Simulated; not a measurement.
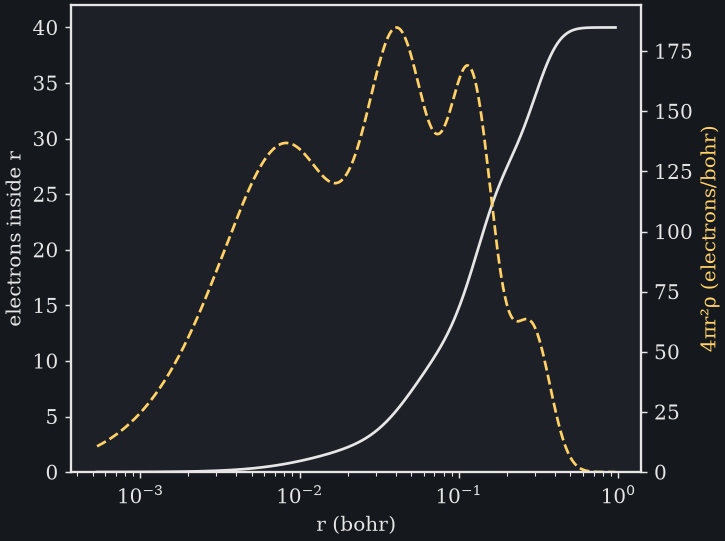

The Pu⁵⁴⁺ ion; electrons: [Kr] 4d4 (high spin). Theory: scalar-relativistic Kohn-Sham, BLYP, spin-polarised, spherical densities, finite nucleus (computed with the in-house radial solver).

```
Z 94
configuration [Kr] 4d4
relativity scalar-relativistic
functional b88,lyp
spin polarised
nucleus finite rms 5.8948 fm
c 137.035999084
```

The plot shows the number of electrons inside radius r (solid) and the radial density 4πr²ρ (dashed).

**Read the plot.**

The count levels off at 40 electrons. Half of them lie within 0.131 bohr, 90 % within 0.341 bohr and 99 % within 0.492 bohr. The radial density has minima at 0.0167, 0.0732 and 0.233 bohr, where the count stands at 1.8, 10.8 and 29.6; these part the shells that the density resolves.

The run behind this took 0.2 s of wall time on one thread (processor not recorded).
